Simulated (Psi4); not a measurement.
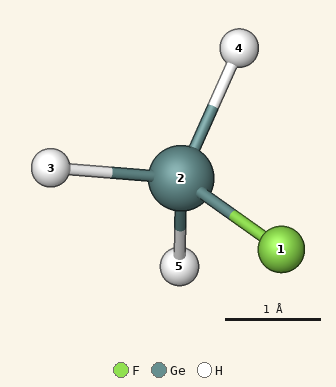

**Figure 1.** The structure (ball-and-stick view, seen at a tilt; atoms are numbered from 1 in the order of the input). Sticks mark near contacts. Bond lengths as drawn: F–Ge 1.74 Å and Ge–H 1.53 Å.

## GeH$_{3}$F: single-point calculation (part 1 of 2)

System: GeH$_{3}$F, multiplicity 3, SMILES [F][GeH3].
Method: OMP2/aug-cc-pVDZ, UHF (Psi4 1.11).

The run did not end well. The geometry is that of the parent species in another charge or spin state. The geometry comes from this level: PBE0-D4/def2-TZVP.

**Log**
```
Psi4 1.11 release

   => Loading Basis Set <=

    Name: AUG-CC-PVDZ
    Role: ORBITAL
    Keyword: BASIS

         ---------------------------------------------------------
                                   SCF
                              UHF Reference
                        1 Threads,   1525 MiB Core
         ---------------------------------------------------------

  ==> Geometry <==

    Molecular point group: c1
    Full point group: C1

    Geometry (in Bohr), charge = 0, multiplicity = 3:

       Center              X                  Y                   Z               Mass
    ------------   -----------------  -----------------  -----------------  -----------------
         F           -1.705709100133     0.789435469416     1.889785782339    18.998403162730
         GE           0.400768609867    -0.185474240584    -0.444025977661    73.921177761000
         H            2.787114759867    -1.074401410584     0.938119712339     1.007825032230
         H           -0.914480770133    -2.332959000584    -1.877194267661     1.007825032230
         H            0.886239249867     2.129818209416    -2.117000517661     1.007825032230

  Running in c1 symmetry.

  Rotational constants: A =      2.57310  B =      0.33096  C =      0.33096 [cm^-1]
  Rotational constants: A =  77139.63264  B =   9921.99571  C =   9921.84621 [MHz]
  Nuclear repulsion =  126.699030089755894

  Charge       = 0
  Multiplicity = 3
  Electrons    = 44
  Nalpha       = 23
  Nbeta        = 21

  ==> Algorithm <==

  SCF Algorithm Type is PK.
  DIIS enabled.
  MOM disabled.
  Fractional occupation disabled.
  Guess Type is SAD.
  Energy threshold   = 1.00e-09
  Density threshold  = 1.00e-08
  Integral threshold = 1.00e-12

  ==> Primary Basis <==

  Basis Set: AUG-CC-PVDZ
    Blend: AUG-CC-PVDZ
    Number of shells: 38
    Number of basis functions: 86
    Number of Cartesian functions: 91
    Spherical Harmonics?: true
    Max angular momentum: 2

  ==> Integral Setup <==

  Using in-core PK algorithm.
   Calculation information:
      Number of atoms:                   5
      Number of AO shells:              38
      Number of primitives:            139
      Number of atomic orbitals:        91
      Number of basis functions:        86

      Integral cutoff                 1.00e-12
      Number of threads:                 1

  Performing in-core PK
  Using 13998822 doubles for integral storage.
  We computed 274905 shell quartets total.
  Whereas there are 274911 unique shell quartets.

  ==> DiskJK: Disk-Based J/K Matrices <==

    J tasked:                  Yes
    K tasked:                  Yes
    wK tasked:                  No
    Memory [MiB]:             1144
    Schwarz Cutoff:          1E-12

  Minimum eigenvalue in the overlap matrix is 6.2911389285E-04.
  Reciprocal condition number of the overlap matrix is 8.7633927306E-05.
    Using symmetric orthogonalization.

  ==> Pre-Iterations <==

  SCF Guess: Superposition of Atomic Densities via on-the-fly atomic UHF (no occupation information).

   -------------------------
    Irrep   Nso     Nmo
   -------------------------
     A         86      86
   -------------------------
    Total      86      86
   -------------------------

  ==> Iterations <==

                        Total Energy        Delta E     RMS |[F,P]|

   @UHF iter SAD: -2172.10174566672686   -2.17210e+03   0.00000e+00
   @UHF iter   1: -2175.60026582369574   -3.49852e+00   1.35365e-02 DIIS/ADIIS
   @UHF iter   2: -2176.17771564939812   -5.77450e-01   5.26980e-03 DIIS/ADIIS
   @UHF iter   3: -2176.24766147153468   -6.99458e-02   6.36135e-04 DIIS/ADIIS
   @UHF iter   4: -2176.25310758763908   -5.44612e-03   3.22777e-04 DIIS/ADIIS
   @UHF iter   5: -2176.25596442213055   -2.85683e-03   3.11414e-04 DIIS/ADIIS
   @UHF iter   6: -2176.25708528896666   -1.12087e-03   2.67094e-04 DIIS/ADIIS
   @UHF iter   7: -2176.25974349755961   -2.65821e-03   2.64982e-04 DIIS/ADIIS
   @UHF iter   8: -2176.26481758521550   -5.07409e-03   1.41123e-04 DIIS/ADIIS
   @UHF iter   9: -2176.26512651268058   -3.08927e-04   1.11841e-04 DIIS/ADIIS
   @UHF iter  10: -2176.26561103165341   -4.84519e-04   7.43083e-05 DIIS
   @UHF iter  11: -2176.26572162939419   -1.10598e-04   8.14884e-05 DIIS
   @UHF iter  12: -2176.26600683399010   -2.85205e-04   4.88022e-05 DIIS
   @UHF iter  13: -2176.26623268369258   -2.25850e-04   5.36818e-05 DIIS
   @UHF iter  14: -2176.26639018797459   -1.57504e-04   6.46308e-05 DIIS
   @UHF iter  15: -2176.26631720137902    7.29866e-05   6.71079e-05 DIIS
   @UHF iter  16: -2176.26607464374001    2.42558e-04   4.64861e-05 DIIS
   @UHF iter  17: -2176.26586426943732    2.10374e-04   3.94890e-05 DIIS
   @UHF iter  18: -2176.26567129963405    1.92970e-04   3.35643e-05 DIIS
   @UHF iter  19: -2176.26567798446331   -6.68483e-06   3.08227e-05 DIIS
   @UHF iter  20: -2176.26569835576493   -2.03713e-05   2.18034e-05 DIIS
   @UHF iter  21: -2176.26568807101648    1.02847e-05   2.79041e-05 DIIS
   @UHF iter  22: -2176.26568912240373   -1.05139e-06   2.69385e-05 DIIS
   @UHF iter  23: -2176.26569609075977   -6.96836e-06   1.88873e-05 DIIS
   @UHF iter  24: -2176.26569873636254   -2.64560e-06   1.46737e-05 DIIS
   @UHF iter  25: -2176.26569988075198   -1.14439e-06   1.05350e-05 DIIS
   @UHF iter  26: -2176.26570155469472   -1.67394e-06   5.03043e-06 DIIS
   @UHF iter  27: -2176.26570159144194   -3.67472e-08   4.25823e-06 DIIS
   @UHF iter  28: -2176.26570217144899   -5.80007e-07   2.55743e-06 DIIS
   @UHF iter  29: -2176.26570259903428   -4.27585e-07   1.25451e-06 DIIS
   @UHF iter  30: -2176.26570266070348   -6.16692e-08   6.88570e-07 DIIS
   @UHF iter  31: -2176.26570266801036   -7.30688e-09   2.36062e-07 DIIS
   @UHF iter  32: -2176.26570266667113    1.33923e-09   9.78689e-08 DIIS
   @UHF iter  33: -2176.26570266705403   -3.82897e-10   4.96281e-08 DIIS
   @UHF iter  34: -2176.26570266719591   -1.41881e-10   2.56288e-08 DIIS
   @UHF iter  35: -2176.26570266722774   -3.18323e-11   1.55988e-08 DIIS
   @UHF iter  36: -2176.26570266721910    8.64020e-12   1.15896e-08 DIIS
   @UHF iter  37: -2176.26570266721046    8.64020e-12   8.70338e-09 DIIS
  Energy and wave function converged.

  ==> Post-Iterations <==

   @Spin Contamination Metric:   5.261518608E-02
   @S^2 Expected:                2.000000000E+00
   @S^2 Observed:                2.052615186E+00
   @S   Expected:                1.000000000E+00
   @S   Observed:                1.000000000E+00

    Orbital Energies [Eh]
    ---------------------

    Alpha Occupied:

       1A   -405.367199     2A    -52.266760     3A    -46.357743
       4A    -46.356024     5A    -46.354942     6A    -26.287343
       7A     -7.289080     8A     -5.271183     9A     -5.262657
      10A     -5.260514    11A     -1.747023    12A     -1.736673
      13A     -1.731273    14A     -1.730703    15A     -1.723332
      16A     -1.558157    17A     -0.845943    18A     -0.683448
      19A     -0.669587    20A     -0.642844    21A     -0.612546
      22A     -0.523535    23A     -0.170610

    Alpha Virtual:

      24A      0.027344    25A      0.048344    26A      0.049067
      27A      0.075617    28A      0.080083    29A      0.086371
      30A      0.136373    31A      0.145503    32A      0.146570
      33A      0.158660    34A      0.195878    35A      0.214343
      36A      0.244652    37A      0.308641    38A      0.322672
      39A      0.328775    40A      0.331587    41A      0.343638
      42A      0.344109    43A      0.354658    44A      0.379628
      45A      0.456876    46A      0.462800    47A      0.481267
      48A      0.492069    49A      0.506167    50A      0.529308
      51A      0.540508    52A      0.607890    53A      0.640668
      54A      0.660590    55A      0.752930    56A      0.782979
      57A      0.790438    58A      0.925588    59A      0.953360
      60A      0.992862    61A      1.102729    62A      1.179459
      63A      1.258861    64A      1.435749    65A      1.440632
      66A      1.506499    67A      1.524476    68A      1.629018
      69A      1.676335    70A      1.699135    71A      1.710722
      72A      1.828575    73A      1.860973    74A      1.910350
      75A      1.965985    76A      2.007821    77A      2.051434
      78A      2.206035    79A      2.260222    80A      2.278950
      81A      2.843929    82A      4.918527    83A      4.918693
      84A      5.020394    85A      5.025808    86A      5.110237

    Beta Occupied:

       1A   -405.366388     2A    -52.266019     3A    -46.354875
       4A    -46.354651     5A    -46.353381     6A    -26.280423
       7A     -7.286886     8A     -5.263504     9A     -5.261137
      10A     -5.256337    11A     -1.737618    12A     -1.729515
      13A     -1.728939    14A     -1.727937    15A     -1.722281
      16A     -1.538245    17A     -0.754651    18A     -0.639734
      19A     -0.609738    20A     -0.591528    21A     -0.475624

    Beta Virtual:

      22A     -0.171532    23A      0.033293    24A      0.052596
      25A      0.055182    26A      0.056478    27A      0.083183
      28A      0.086660    29A      0.150100    30A      0.164280
      31A      0.173800    32A      0.177630    33A      0.184337
      34A      0.237723    35A      0.240243    36A      0.271325
      37A      0.328060    38A      0.329090    39A      0.350238
      40A      0.352731    41A      0.353937    42A      0.366751
      43A      0.369135    44A      0.398323    45A      0.494709
      46A      0.496757    47A      0.500287    48A      0.509211
      49A      0.517478    50A      0.541824    51A      0.569432
      52A      0.640891    53A      0.665670    54A      0.669189
      55A      0.764459    56A      0.802556    57A      0.804741
      58A      0.959520    59A      0.968710    60A      1.014904
      61A      1.158569    62A      1.252351    63A      1.268977
      64A      1.443930    65A      1.445833    66A      1.525688
      67A      1.531806    68A      1.635321    69A      1.723092
      70A      1.723594    71A      1.730114    72A      1.878831
      73A      1.906980    74A      1.931095    75A      2.010875
      76A      2.044843    77A      2.064985    78A      2.250823
      79A      2.266299    80A      2.286896    81A      2.856472
      82A      4.926941    83A      4.927857    84A      5.032085
      85A      5.032346    86A      5.119283

    Final Occupation by Irrep:
              A
    DOCC [    21 ]
    SOCC [     2 ]
    NA   [    23 ]
    NB   [    21 ]

  @UHF Final Energy: -2176.26570266721046

   => Energetics <=

    Nuclear Repulsion Energy =            126.6990300897558939
    One-Electron Energy =               -3286.1809256598253342
    Two-Electron Energy =                 983.2161929028588929
    Total Energy =                      -2176.2657026672104621

  UHF NO Occupations:
  HONO-2 :   21  A 1.9763099
  HONO-1 :   22  A 1.0000000
  HONO-0 :   23  A 1.0000000
  LUNO+0 :   24  A 0.0236901
  LUNO+1 :   25  A 0.0022770
  LUNO+2 :   26  A 0.0004377
  LUNO+3 :   27  A 0.0001134

Computation Completed

Properties will be evaluated at   0.000000,   0.000000,   0.000000 [a0]

Properties computed using the SCF density matrix

 Multipole Moments:

 ------------------------------------------------------------------------------------
     Multipole            Electronic (a.u.)      Nuclear  (a.u.)        Total (a.u.)
 ------------------------------------------------------------------------------------

 L = 1.  Multiply by 2.5417464519 to convert [e a0] to [Debye]
 Dipole X            :          0.1428082            0.2320869            0.3748951
 Dipole Y            :         -0.4605849           -0.1077987           -0.5683836
 Dipole Z            :          0.0178424           -0.2568343           -0.2389919
 Magnitude           :                                                    0.7216117

 ------------------------------------------------------------------------------------

	total time  =          5 seconds =       0.08 minutes
  Constructing Basis Sets for DFOCC...

   => Loading Basis Set <=

    Name: (AUG-CC-PVDZ AUX)
    Role: JKFIT
    Keyword: DF_BASIS_SCF

   => Loading Basis Set <=

    Name: (AUG-CC-PVDZ AUX)
    Role: RIFIT
    Keyword: DF_BASIS_CC
```

Cost: a run of the Psi4 calculation behind this (5 atoms in its input) lasted 66 s of wall time on one thread of Intel Xeon 6975P-C (Granite Rapids). Launch command: `psi4 -i input.in -o input.out -n 1`. The host was shared, so the time is rough.
